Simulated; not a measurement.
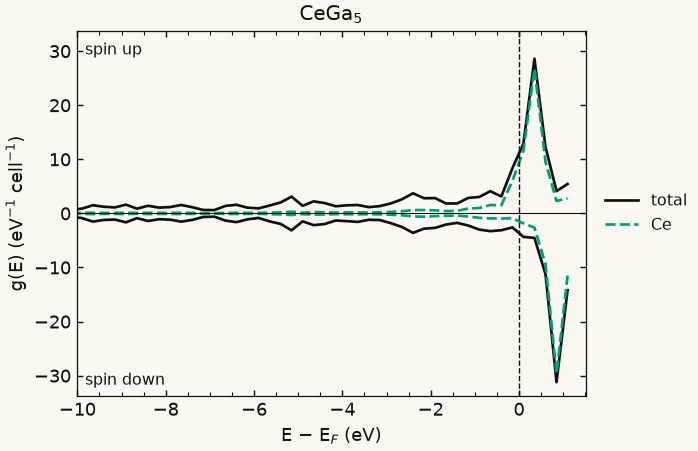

Density of states. Energies are counted from the Fermi level. The partial curves are projected on Löwdin-orthogonalised atomic shells. Spin-down states are drawn negative.

The material is CeGa₅, space group P6/mmm (No. 191), 12 atoms in the cell, a structure borrowed from another compound.

Level of theory: DFT with PBE, PAW plane waves, spin-polarised, 5×5×3 k mesh, 420 eV cutoff, Gaussian smearing of 0.14 eV.

### Metal or insulator, and how many states lie at the Fermi level?

It is a metal. The density of states at the Fermi level isn't well fixed here: it changes fast, and within 0.3 eV it runs from 8.1 to 30 per eV and cell.

### What do the unequal spin channels mean for the moment?

The two spin channels differ: the cell has a net moment of 2.0 μB, with spin up in the majority.

The run may have settled in a state above the lowest, so this need not be the ground state. The structure was built from a prototype or by substitution, so it need not be a known phase.

The run behind this (12 atoms in its input) took 2.1 min of wall time on 2 threads (processor not recorded). The program was a development build.
